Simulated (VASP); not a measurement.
# Geometry relaxation, with input and output: Hf2Pd2Se2Br2O3 (part 1 of 2)

The run: geometry relaxation of Hf2Pd2Se2Br2O3 (Immm, 11 atoms in the cell). Method and program: Kohn-Sham DFT of a periodic cell, revPBE, VASP PAW PBE potentials, recommended (VASP 6.6.1).

The structure was built on a prototype by a generator; it need not be a known phase. The run did not end well. It belongs to a series of runs on one base structure; here: xc = revPBE.

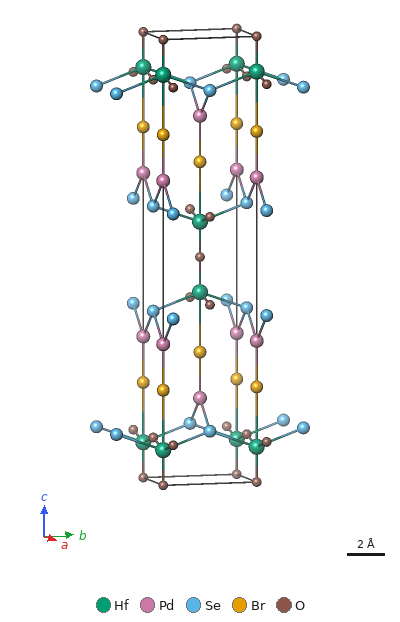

Figure 1. The starting structure (ball-and-stick view of the cell 2 times as large as that of the calculation, set on its symmetry axes, seen slightly off an axis; bonded neighbours outside the cell are drawn too). An atom can appear more than once, as a periodic image.

## INCAR
```
SYSTEM = Hf2Pd2Se2Br2O3
  ALGO = Normal
  EDIFF = 1E-6
  EDIFFG = -0.005
  ENCUT = 600
  GGA = RE
  IBRION = 2
  ISIF = 3
  ISMEAR = -1
  KPAR = 4
  LASPH = .True.
  LCHARG = .False.
  LREAL = .False.
  LWAVE = .False.
  NELM = 60
  NSW = 60
  PREC = Accurate
  SIGMA = 0.05
```

## KPOINTS
```
k-points
0
Gamma
  9 9 9
  0 0 0
```

## POSCAR
```
Hf2Pd2Se2Br2O3
1.0
   -1.8922700000      2.6721200000     12.2842300000
    1.8922700000     -2.6721200000     12.2842300000
    1.8922700000      2.6721200000    -12.2842300000
Hf Pd Se Br O
2 2 2 2 3
Direct
    0.9209500000      0.9209500000      0.0000000000
    0.0790500000      0.0790500000      0.0000000000
    0.6833200000      0.6833200000      0.0000000000
    0.3166800000      0.3166800000      0.0000000000
    0.6177700000      0.1177700000      0.5000000000
    0.3822300000      0.8822300000      0.5000000000
    0.7866000000      0.7866000000      0.0000000000
    0.2134000000      0.2134000000      0.0000000000
    0.9012100000      0.4012100000      0.5000000000
    0.0987900000      0.5987900000      0.5000000000
    0.0000000000      0.0000000000      0.0000000000
```

Run on 4 threads of AMD EPYC (Zen 4), 64 GiB of memory available, shared host.

Launched with:
```bash
cat potpaw_PBE.64/Hf_pv/POTCAR potpaw_PBE.64/Pd/POTCAR potpaw_PBE.64/Se/POTCAR potpaw_PBE.64/Br/POTCAR potpaw_PBE.64/O/POTCAR > POTCAR
mpirun -np 4 vasp_std > vasp.out
```

## OSZICAR
```
N       E                     dE             d eps       ncg     rms          rms(c)
DAV:   1     0.621184418718E+03    0.62118E+03   -0.44037E+04 12572   0.170E+03
DAV:   2    -0.193187869395E+02   -0.64050E+03   -0.62096E+03 14866   0.366E+02
DAV:   3    -0.774047983571E+02   -0.58086E+02   -0.57140E+02 14774   0.984E+01
DAV:   4    -0.789467255364E+02   -0.15419E+01   -0.15339E+01 15080   0.167E+01
DAV:   5    -0.789946977191E+02   -0.47972E-01   -0.47918E-01 16034   0.273E+00    0.811E+01
DAV:   6    -0.679294383136E+02    0.11065E+02   -0.67048E+01 15206   0.341E+01    0.643E+01
DAV:   7    -0.683244042938E+02   -0.39497E+00   -0.11557E+01 14996   0.281E+01    0.261E+01
DAV:   8    -0.681778512419E+02    0.14655E+00   -0.86256E+00 13910   0.197E+01    0.648E+00
DAV:   9    -0.675034657356E+02    0.67439E+00   -0.21258E+00 14106   0.119E+01    0.171E+00
DAV:  10    -0.675307446872E+02   -0.27279E-01   -0.36376E-01 15000   0.219E+00    0.170E+00
DAV:  11    -0.675258192038E+02    0.49255E-02   -0.28102E-02 14596   0.110E+00    0.367E-01
DAV:  12    -0.675258279194E+02   -0.87155E-05   -0.10561E-02 16468   0.600E-01    0.193E-01
DAV:  13    -0.675264049271E+02   -0.57701E-03   -0.25123E-03 14274   0.255E-01    0.141E-01
DAV:  14    -0.675265713261E+02   -0.16640E-03   -0.29285E-04 14254   0.887E-02    0.416E-02
DAV:  15    -0.675266055102E+02   -0.34184E-04   -0.83783E-05 14708   0.403E-02    0.403E-02
DAV:  16    -0.675266173647E+02   -0.11854E-04   -0.23517E-05 14244   0.260E-02    0.169E-02
DAV:  17    -0.675266201938E+02   -0.28291E-05   -0.11053E-05 15382   0.179E-02    0.536E-03
DAV:  18    -0.675266209479E+02   -0.75414E-06   -0.20023E-06 11226   0.787E-03
   1 F= -.67526621E+02 E0= -.67495706E+02  d E =-.675266E+02
       N       E                     dE             d eps       ncg     rms          rms(c)
DAV:   1    -0.679157708666E+02   -0.38915E+00   -0.80584E+00 12954   0.159E+01    0.783E+00
DAV:   2    -0.676385751078E+02    0.27720E+00   -0.18167E+00 14032   0.959E+00    0.250E+00
DAV:   3    -0.675595822068E+02    0.78993E-01   -0.30896E-01 14086   0.475E+00    0.126E+00
DAV:   4    -0.675345347549E+02    0.25047E-01   -0.93806E-02 13600   0.234E+00    0.792E-01
DAV:   5    -0.675335854212E+02    0.94933E-03   -0.12008E-02 15860   0.449E-01    0.663E-01
DAV:   6    -0.675337482557E+02   -0.16283E-03   -0.69547E-03 16214   0.509E-01    0.173E-01
DAV:   7    -0.675333517952E+02    0.39646E-03   -0.11029E-03 15848   0.196E-01    0.947E-02
DAV:   8    -0.675332818807E+02    0.69915E-04   -0.82885E-04 14916   0.128E-01    0.525E-02
DAV:   9    -0.675332797712E+02    0.21095E-05   -0.85223E-05 14554   0.462E-02    0.179E-02
DAV:  10    -0.675332800835E+02   -0.31225E-06   -0.52862E-06 13786   0.121E-02
   2 F= -.67533280E+02 E0= -.67501086E+02  d E =-.665914E-02
       N       E                     dE             d eps       ncg     rms          rms(c)
DAV:   1    -0.676110702399E+02   -0.77790E-01   -0.14810E+00 12928   0.683E+00    0.329E+00
DAV:   2    -0.675597789485E+02    0.51291E-01   -0.33319E-01 13962   0.387E+00    0.102E+00
DAV:   3    -0.675457834445E+02    0.13996E-01   -0.60916E-02 14040   0.220E+00    0.532E-01
DAV:   4    -0.675411532514E+02    0.46302E-02   -0.17239E-02 13680   0.953E-01    0.327E-01
DAV:   5    -0.675410301453E+02    0.12311E-03   -0.20837E-03 15940   0.186E-01    0.307E-01
DAV:   6    -0.675410676727E+02   -0.37527E-04   -0.86020E-04 16182   0.185E-01    0.938E-02
DAV:   7    -0.675410452363E+02    0.22436E-04   -0.11581E-04 14926   0.601E-02    0.501E-02
DAV:   8    -0.675410241450E+02    0.21091E-04   -0.11214E-04 14626   0.496E-02    0.227E-02
DAV:   9    -0.675410227986E+02    0.13464E-05   -0.14025E-05 14644   0.191E-02    0.852E-03
DAV:  10    -0.675410224728E+02    0.32581E-06   -0.11408E-06  7930   0.591E-03
   3 F= -.67541022E+02 E0= -.67509384E+02  d E =-.144015E-01
       N       E                     dE             d eps       ncg     rms          rms(c)
DAV:   1    -0.675712047669E+02   -0.30182E-01   -0.18300E+00 12500   0.683E+00    0.134E+00
DAV:   2    -0.675547347941E+02    0.16470E-01   -0.10738E-01 14684   0.227E+00    0.732E-01
DAV:   3    -0.675493515843E+02    0.53832E-02   -0.16048E-02 14442   0.111E+00
```

## Parts of OUTCAR
```
SYSTEM = Hf2Pd2Se2Br2O3
   EDIFF = 1E-6
   EDIFFG = -0.005
   ENCUT = 600
   GGA = RE
   IBRION = 2
   ISIF = 3
   ISMEAR = -1
   LASPH = .True.
   LREAL = .False.
   NELM = 60
   NSW = 60
   PREC = Accurate

 ion  position               nearest neighbor table
   1  0.921  0.921  0.000-  11 1.94   9 1.95   9 1.95   6 2.84   6 2.84   7 3.30
   2  0.079  0.079  0.000-  11 1.94  10 1.95  10 1.95   5 2.84   5 2.84   8 3.30
   3  0.683  0.683  0.000-   5 2.48   5 2.48   7 2.54
   4  0.317  0.317  0.000-   6 2.48   6 2.48   8 2.54
   5  0.618  0.118  0.500-   3 2.48   3 2.48   2 2.84   2 2.84
   6  0.382  0.882  0.500-   4 2.48   4 2.48   1 2.84   1 2.84
   7  0.787  0.787  0.000-   3 2.54   1 3.30
   8  0.213  0.213  0.000-   4 2.54   2 3.30
   9  0.901  0.401  0.500-   1 1.95   1 1.95
  10  0.099  0.599  0.500-   2 1.95   2 1.95
  11  0.000  0.000  0.000-   1 1.94   2 1.94

  LATTYP: Found a body centered orthorhombic cell.
 ALAT       =     3.7845400000
 B/A-ratio  =     1.4121240626
 C/A-ratio  =     6.4917955683

  Lattice vectors:

 A1 = (  -1.8922700000,   2.6721200000,  12.2842300000)
 A2 = (   1.8922700000,  -2.6721200000,  12.2842300000)
 A3 = (   1.8922700000,   2.6721200000, -12.2842300000)

Analysis of symmetry for initial positions (statically):
=====================================================================
 Subroutine PRICEL returns:
 Original cell was already a primitive cell.

 Routine SETGRP: Setting up the symmetry group for a
 body centered orthorhombic supercell.

 Subroutine GETGRP returns: Found  8 space group operations
 (whereof  8 operations were pure point group operations)
 out of a pool of  8 trial point group operations.

The static configuration has the point symmetry D_2h.

Analysis of symmetry for dynamics (positions and initial velocities):
=====================================================================
 Subroutine PRICEL returns:
 Original cell was already a primitive cell.

 Routine SETGRP: Setting up the symmetry group for a
 body centered orthorhombic supercell.

 Subroutine GETGRP returns: Found  8 space group operations
 (whereof  8 operations were pure point group operations)
 out of a pool of  8 trial point group operations.

The dynamic configuration has the point symmetry D_2h.

 Subroutine INISYM returns: Found  8 space group operations
 (whereof  8 operations are pure point group operations),
 and found     1 'primitive' translations

----------------------------------------------------------------------------------------

                                     Primitive cell

  volume of cell :     248.4546

  direct lattice vectors                    reciprocal lattice vectors
    -1.892270000  2.672120000 12.284230000     0.000000000  0.187117345  0.040702592
     1.892270000 -2.672120000 12.284230000     0.264232905  0.000000000  0.040702592
     1.892270000  2.672120000-12.284230000     0.264232905  0.187117345  0.000000000

  length of vectors
    12.713112040 12.713112040 12.713112040     0.191493086  0.267349452  0.323777592

  position of ions in fractional coordinates (direct lattice)
     0.920950000  0.920950000  0.000000000
     0.079050000  0.079050000  0.000000000
     0.683320000  0.683320000  0.000000000
     0.316680000  0.316680000  0.000000000
     0.617770000  0.117770000  0.500000000
     0.382230000  0.882230000  0.500000000
     0.786600000  0.786600000  0.000000000
     0.213400000  0.213400000  0.000000000
     0.901210000  0.401210000  0.500000000
     0.098790000  0.598790000  0.500000000
     0.000000000  0.000000000  0.000000000

  ion indices of the primitive-cell ions
   primitive index   ion index
                 1           1
                 2           2
                 3           3
                 4           4
                 5           5
                 6           6
                 7           7
                 8           8
                 9           9
                10          10
                11          11

----------------------------------------------------------------------------------------

 KPOINTS: k-points

Automatic generation of k-mesh.
 Grid dimensions read from file:
 generate k-points for:    9    9    9

 Generating k-lattice:

  Cartesian coordinates                     Fractional coordinates (reciprocal lattice)
     0.000000000  0.020790816  0.004522510     0.111111111  0.000000000  0.000000000
     0.029359212  0.000000000  0.004522510     0.000000000  0.111111111  0.000000000
     0.029359212  0.020790816  0.000000000     0.000000000  0.000000000  0.111111111

  Length of vectors
     0.021277010  0.029705495  0.035975288

  Shift w.r.t. Gamma in fractional coordinates (k-lattice)
     0.000000000  0.000000000  0.000000000

 Subroutine IBZKPT returns following result:
 ===========================================

 Found    125 irreducible k-points:

 Following reciprocal coordinates:
            Coordinates               Weight
  0.000000  0.000000  0.000000      1.000000
  0.111111 -0.000000  0.000000      4.000000
  0.222222 -0.000000  0.000000      4.000000
  0.333333 -0.000000  0.000000      4.000000
  0.444444 -0.000000  0.000000      4.000000
 -0.000000  0.111111  0.000000      4.000000
  0.111111  0.111111  0.000000      8.000000
  0.222222  0.111111  0.000000      8.000000
  0.333333  0.111111  0.000000      8.000000
  0.444444  0.111111  0.000000      8.000000
 -0.444444  0.111111 -0.000000      8.000000
 -0.333333  0.111111 -0.000000      8.000000
 -0.222222  0.111111 -0.000000      8.000000
 -0.111111  0.111111 -0.000000      4.000000
  0.000000  0.222222  0.000000      4.000000
  0.111111  0.222222  0.000000      8.000000
  0.222222  0.222222  0.000000      8.000000
  0.333333  0.222222  0.000000      8.000000
  0.444444  0.222222  0.000000      8.000000
 -0.444444  0.222222  0.000000      8.000000
 -0.333333  0.222222 -0.000000      8.000000
 -0.222222  0.222222  0.000000      4.000000
 -0.111111  0.222222 -0.000000      8.000000
  0.000000  0.333333  0.000000      4.000000
 [... further k-points ...]
   k-points           NKPTS =    125   k-points in BZ     NKDIM =    125   number of bands    NBANDS=     50
   number of dos      NEDOS =    301   number of ions     NIONS =     11
   total plane-waves  NPLWV = ******
   dimension x,y,z NGX =   108 NGY =  108 NGZ =  108
   dimension x,y,z NGXF=   216 NGYF=  216 NGZF=  216
   ions per type =               2   2   2   2   3
   NGX,Y,Z   is equivalent  to a cutoff of  14.12, 14.12, 14.12 a.u.
   NGXF,Y,Z  is equivalent  to a cutoff of  28.25, 28.25, 28.25 a.u.
 SYSTEM =  Hf2Pd2Se2Br2O3
   PREC   = accura    normal or accurate (medium, high low for compatibility)
   ISTART =      0    job   : 0-new  1-cont  2-samecut
   ICHARG =      2    charge: 1-file 2-atom 10-const
   ISPIN  =      1    spin polarized calculation?
   LNONCOLLINEAR =      F non collinear calculations
   LSORBIT =      F    spin-orbit coupling
   LASPH  =      T    aspherical Exc in radial PAW
   ENCUT  =  600.0 eV  44.10 Ry    6.64 a.u.  25.39 25.39 25.39*2*pi/ulx,y,z
   NELM   =     60;   NELMIN=  2; NELMDL= -5     # of ELM steps
   EDIFF  = 0.1E-05   stopping-criterion for ELM
   LREAL  =      F    real-space projection
   EDIFFG = -.5E-02   stopping-criterion for IOM
   NSW    =     60    number of steps for IOM
   IBRION =      2    ionic relax: 0-MD 1-quasi-New 2-CG
   NFREE  =      1    steps in history (QN), initial steepest desc. (CG)
   ISIF   =      3    stress and relaxation
   ISYM   =      2    0-nonsym 1-usesym 2-fastsym
   POTIM  = 0.5000    time-step for ionic-motion
   TEBEG  =    0.0;   TEEND  =   0.0 temperature during run
   PSTRESS=    0.0 pullay stress
   NELECT =      84.0000    total number of electrons
   NUPDOWN=      -1.0000    fix difference up-down
   EMIN   =  10.00;   EMAX   =-10.00  energy-range for DOS
   EFERMI =   0.00;   METHOD = LEGACY
   ISMEAR =    -1;   SIGMA  =   0.05  broadening in eV -4-tet -1-fermi 0-gaus
   EFERMI_NEDOS =   21; number of points for ismear=-14 and -15
   IALGO  =     38    algorithm
   IMIX   =      4    mixing-type and parameters
     AMIX     =   0.40;   BMIX     =  1.00
     AMIX_MAG =   1.60;   BMIX_MAG =  1.00
  volume/ion in A,a.u.               =      22.59       152.42
  Fermi-wavevector in a.u.,A,eV,Ry     =   1.140475  2.155184 17.696855  1.300682
  Thomas-Fermi vector in A             =   2.277176
   LORBIT       =      0    0 simple, 1 ext, 2 COOP (PROOUT), +10 PAW based schemes
   GGA     = RE    functional components
   LHFCALC =     F    Hartree Fock is set to
   AEXX    =    0.0000 exact exchange contribution
   IVDW    =     0    specifies the selected vdW correction
   LEPSILON=     F    determine dielectric tensor
   LRPA    =     F    only Hartree local field effects (RPA)
 conjugate gradient relaxation of ions
 non-spin polarized calculation
  energy-cutoff  :      600.00
  volume of cell :      248.45
 maximum number of plane-waves:      8330
 NGX is ok and might be reduce to   108
   NGX = 51   NGY = 51   NGZ = 51

--------------------------------------- Ionic step        1  -------------------------------------------

 number of electron      83.9999999 magnetization

 Free energy of the ion-electron system (eV)
  ---------------------------------------------------
  ext. energy  EPLUGINS =         0.00000000
  ---------------------------------------------------
  free energy    TOTEN  =       -67.52662095 eV

  energy without entropy =      -67.46479158  energy(sigma->0) =      -67.49570627

------------------------ aborting loop because EDIFF is reached ----------------------------------------

  FORCE on cell =-STRESS in cart. coord.  units (eV):
  Direction    XX          YY          ZZ          XY          YZ          ZX
  --------------------------------------------------------------------------------------
  -------------------------------------------------------------------------------------
  Total        1.8567526      1.8790249      2.0599989     -0.0000000      0.0000000      0.0000000
  in kB       11.9734042     12.1170283     13.2840521     -0.0000000      0.0000000      0.0000000
  external PRESSURE =      12.4581615 kB  Pullay stress =       0.0000000 kB

 VOLUME and BASIS-vectors are now :
 -----------------------------------------------------------------------------
  energy-cutoff  :      600.00
  volume of cell :      248.45
      direct lattice vectors                 reciprocal lattice vectors
    -1.892270000  2.672120000 12.284230000     0.000000000  0.187117345  0.040702592
     1.892270000 -2.672120000 12.284230000     0.264232905  0.000000000  0.040702592
     1.892270000  2.672120000-12.284230000     0.264232905  0.187117345  0.000000000

 POSITION                                       TOTAL-FORCE (eV/Angst)
```

The revPBE cell relaxation behind this (11 atoms in its input) was stopped at its time limit on 4 MPI ranks of AMD EPYC 9R14 (Zen 4).
